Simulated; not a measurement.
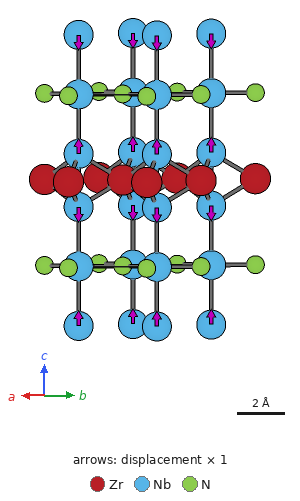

A relaxation of crystalline ZrNb3N (a generated structure, set up in P-6m2) (coarse preliminary run). The starting structure is drawn; purple arrows show the displacements (the part carried along by the change of the cell is left out), at their true length.

The picture is a ball-and-stick view of the cell of the calculation, seen from a free direction.

Computed with DFT PBE, scalar-relativistic, plane waves, PAW.

Input
```yaml
crystal:
  lattice:
    - [3.46206612, 0.0, 0.0]
    - [-1.73103306, 2.99823721, 0.0]
    - [0.0, 0.0, 7.42821538]
  atoms:
    - { symbol: Zr, position: [0.66666667, 0.33333333, 0.5] }
    - { symbol: Nb, position: [0.0, 0.0, 0.65416734] }
    - { symbol: Nb, position: [0.0, 0.0, 0.34583266] }
    - { symbol: Nb, position: [0.0, 0.0, 0.0] }
    - { symbol: "N", position: [0.66666667, 0.33333333, 0.0] }
basis:
  ecutwfc: 420
kpoints:
  mp_grid: { grid: [6, 6, 4] }
hamiltonian:
  xc: pbe
scf:
  occupations: { method: gaussian, width: 0.1 }
  lower_state_search: "off"
output:
  forces: true
  stress: true
  eigenvalues: true
relax:
  adjacent_minimum: "off"
  f_tol: 0.04
  max_steps: 70
  cell: { stress_tol: 0.4 }
```

Command:
```bash
dft run input.yaml --threads 1 --pin off --max-ram 2560MiB --backend cpu --events-out ev --progress --plain --runs-dir out
```

### What happened in the run?

The largest moves relative to the cell, 0.70 Å, are those of Nb2 and Nb3. Nb3 goes along −c. N and Zr stay in place. Cell: a = b 3.462 → 3.364 Å (−2.8 %), c 7.428 → 9.848 Å (+32.6 %). Volume +25.2 %. Near-neighbour distances that change, for instance: Nb2–Nb3 2.290 → 4.430 Å, Zr1–Nb2 2.304 → 2.946 Å, Nb2–Nb4 2.569 → 2.709 Å, Zr1–Zr1 3.462 → 3.364 Å. Bonds break: Nb2–Nb3 (2.29 → 4.43 Å). Among the angles between lasting bonds that change: Nb2–Zr1–Nb3 59.6° → 97.5°, Nb2–Zr1–Nb2 97.4° → 69.6°, Zr1–Nb2–Zr1 97.4° → 69.6°. The space group stays P-6m2 (No. 187). After 8 accepted moves (10 points after the start) the energy has fallen by 1754 meV per atom. Largest force component: 10 eV/Å at the start, 0.029 eV/Å at the end. Pressure: 58.42 GPa at the start and 0.24 GPa at the end. At 2 points the geometry stayed and the basis and grid were re-selected for the new cell (energy shift of 37.8 meV per atom at most each time).

Time and hardware: the PBE cell relaxation behind this (5 atoms in its input) needed 26 s of wall time on one thread of AMD EPYC 9R45 (Zen 5), with a peak memory of 0.42 GiB. The host was shared with other jobs. The program was a development build.
